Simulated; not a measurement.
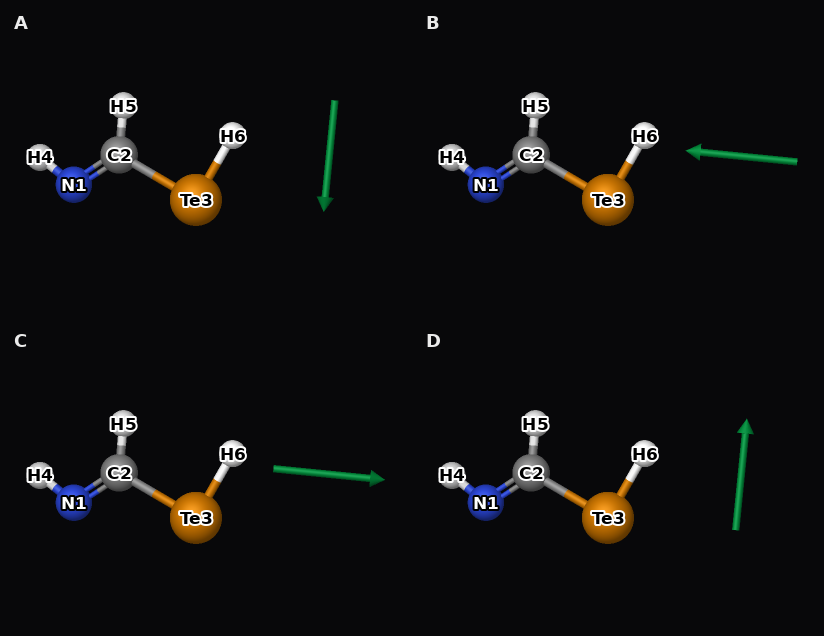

The same molecule four times, each with an arrow. The geometry was computed by an optimisation with PBE0-D4/def2-TZVP. No frequency run is at hand to confirm it as a minimum. Properties computed with RKS PBE0-D4/def2-TZVP, core potentials on Te.

> Which arrow points along the dipole moment, from the negative to the positive end?

D. The dipole moment is 2.09 D; it points from the side of N1, Te3 to the side of H5 (the outermost atoms at the two ends).

Time and hardware: the PBE0-D4/def2-TZVP relaxation behind this (6 atoms in its input) took 23 s (wall time) on 2 threads of Arm Neoverse V2. The host was shared, so the time is rough. The program was a development build.
